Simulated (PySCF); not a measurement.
## Run report: C₆H₅Cl, NMR shielding calculation

C₆H₅Cl, computed with GIAO KT2/pcSseg-1 NMR shielding, non-relativistic, gas phase (PySCF 2.14.0).

The geometry comes from this level: GFN2-xTB, MD frame at 3327 fs, 700 K. Figures and captions count atoms from 1; the log counts them from 0 in places.

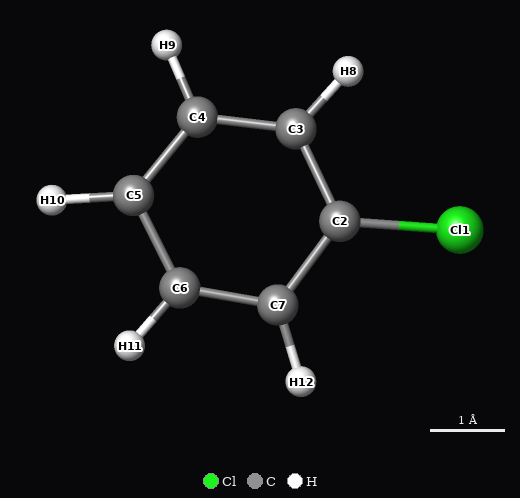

The structure as given in the input (ball-and-stick view, seen on its broad side; atoms are numbered from 1 in the order of the input). Bond lengths as drawn: C–C 1.35 to 1.42 Å, C–Cl 1.65 Å and C–H 1.04 to 1.13 Å.

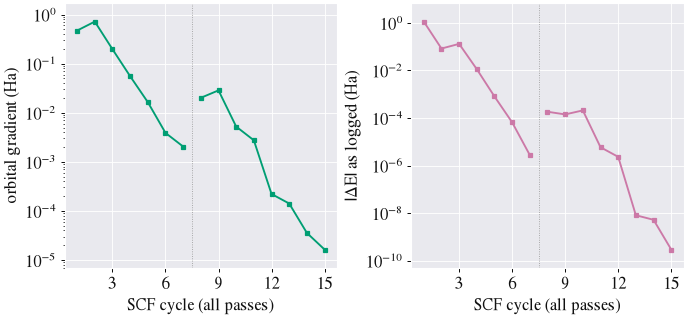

Convergence of the self-consistent field: orbital gradient and size of the energy change against the SCF cycle. The dotted line marks the change from a coarse to the final integration grid. The first 7 cycles use a coarse grid, the final grid takes over at cycle 8, and the field converges after 15 cycles in all.

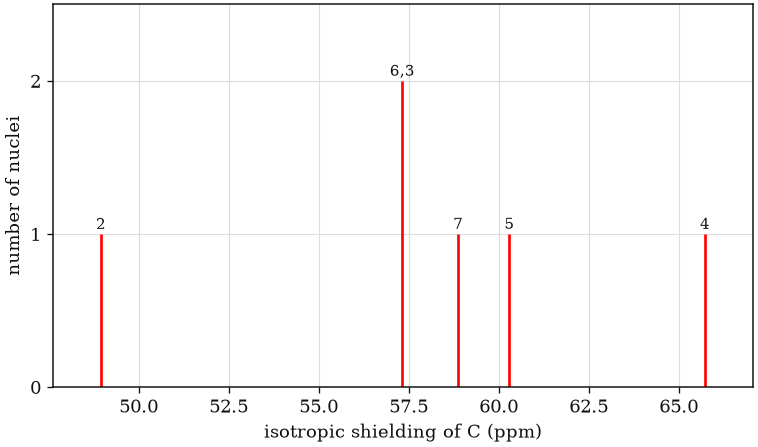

Isotropic shieldings of the carbon nuclei in this fixed geometry, labelled by atom number; shielding grows to the right, so chemical shift grows to the left. The least shielded is C2 (49.0 ppm), the most shielded C4 (65.7 ppm).

These pictures come from the run below.

**Input**
```
{"job": {"kind": "nmr", "xc": "KT2", "basis": "pcSseg-1", "pop": false}, "charge": 0, "multiplicity": 1}
Cl     0.502943     4.228706    -0.986177
C     -0.980614     4.578250    -1.631052
C     -1.116609     4.416564    -3.029145
C     -2.319705     4.407414    -3.638303
C     -3.494937     4.572987    -2.921912
C     -3.332478     4.505565    -1.529308
C     -2.162719     4.450563    -0.858929
H     -0.184303     4.448751    -3.519075
H     -2.382527     4.232117    -4.714506
H     -4.562015     4.419093    -3.252891
H     -4.240949     4.557302    -1.020689
H     -2.224690     4.325040     0.219149
```

The first line tells a small driver script what to run in PySCF; the rest is the geometry in Å.

Launch command:
```bash
OMP_NUM_THREADS=1 python <driver script> task.json out
```

**What the program printed**
```
coarse grid: 11240 points
cycle   1  E = -699.2968998299  dE =  1.129e+00  |g| = 4.718e-01  |ddm| = 3.592e+00
cycle   2  E = -699.2138243703  dE =  8.308e-02  |g| = 7.185e-01  |ddm| = 1.272e+00
cycle   3  E = -699.3444553157  dE = -1.306e-01  |g| = 1.966e-01  |ddm| = 1.004e+00
cycle   4  E = -699.3557106686  dE = -1.126e-02  |g| = 5.543e-02  |ddm| = 2.865e-01
cycle   5  E = -699.3565103595  dE = -7.997e-04  |g| = 1.642e-02  |ddm| = 9.147e-02
cycle   6  E = -699.3565756458  dE = -6.529e-05  |g| = 3.883e-03  |ddm| = 2.329e-02
cycle   7  E = -699.3565783879  dE = -2.742e-06  |g| = 2.044e-03  |ddm| = 5.995e-03
final grid: 105856 points
cycle   8  E = -699.3650236486  dE = -1.825e-04  |g| = 2.013e-02  |ddm| = 1.024e-01
cycle   9  E = -699.3648828936  dE =  1.408e-04  |g| = 2.854e-02  |ddm| = 5.934e-02
cycle  10  E = -699.3650906633  dE = -2.078e-04  |g| = 5.222e-03  |ddm| = 4.830e-02
cycle  11  E = -699.3650965273  dE = -5.864e-06  |g| = 2.743e-03  |ddm| = 8.391e-03
cycle  12  E = -699.3650988382  dE = -2.311e-06  |g| = 2.211e-04  |ddm| = 3.579e-03
cycle  13  E = -699.3650988463  dE = -8.084e-09  |g| = 1.413e-04  |ddm| = 3.416e-04
cycle  14  E = -699.3650988515  dE = -5.211e-09  |g| = 3.561e-05  |ddm| = 1.708e-04
cycle  15  E = -699.3650988518  dE = -2.930e-10  |g| = 1.635e-05  |ddm| = 5.790e-05
converged SCF energy = -699.3650988518

GIAO shielding tensors (ppm)
atom      isotropic    diamagn.    paramagn.     s11        s22        s33       span
  0 Cl     718.558    1155.721    -437.163    569.293    677.276    909.104    339.811
  1 C       48.955     274.657    -225.702    -47.498     58.084    136.279    183.777
  2 C       57.547     251.289    -193.743    -39.158     61.884    149.914    189.072
  3 C       65.727     253.081    -187.354    -25.391     49.600    172.971    198.362
  4 C       60.298     272.629    -212.331    -44.440     56.211    169.122    213.562
  5 C       57.098     250.614    -193.516    -51.838     50.437    172.695    224.533
  6 C       58.875     253.602    -194.727    -35.524     57.852    154.296    189.819
  7 H       24.662      33.326      -8.664     20.846     23.077     30.063      9.217
  8 H       24.463      26.874      -2.410     20.755     26.035     26.600      5.845
  9 H       23.562      28.591      -5.029     20.753     24.095     25.837      5.085
 10 H       25.082      30.425      -5.343     21.604     25.050     28.594      6.990
 11 H       24.082      32.999      -8.918     20.368     23.929     27.948      7.580
```

**Results in brief**

```tsv
quantity	value
outcome	converged
total energy	−699.365099 hartree
HOMO	−6.01 eV
LUMO	−1.80 eV
dipole moment	1.37 D
isotropic shielding, Cl	718.6 ppm
isotropic shielding, C	49.0 to 65.7 ppm
isotropic shielding, H	23.6 to 25.1 ppm
hardware	1 CPU thread, shared host
wall time	23 s
peak memory	0.59 GiB
```

Hardware used: one thread of Arm Neoverse V1. The machine was shared with other jobs.
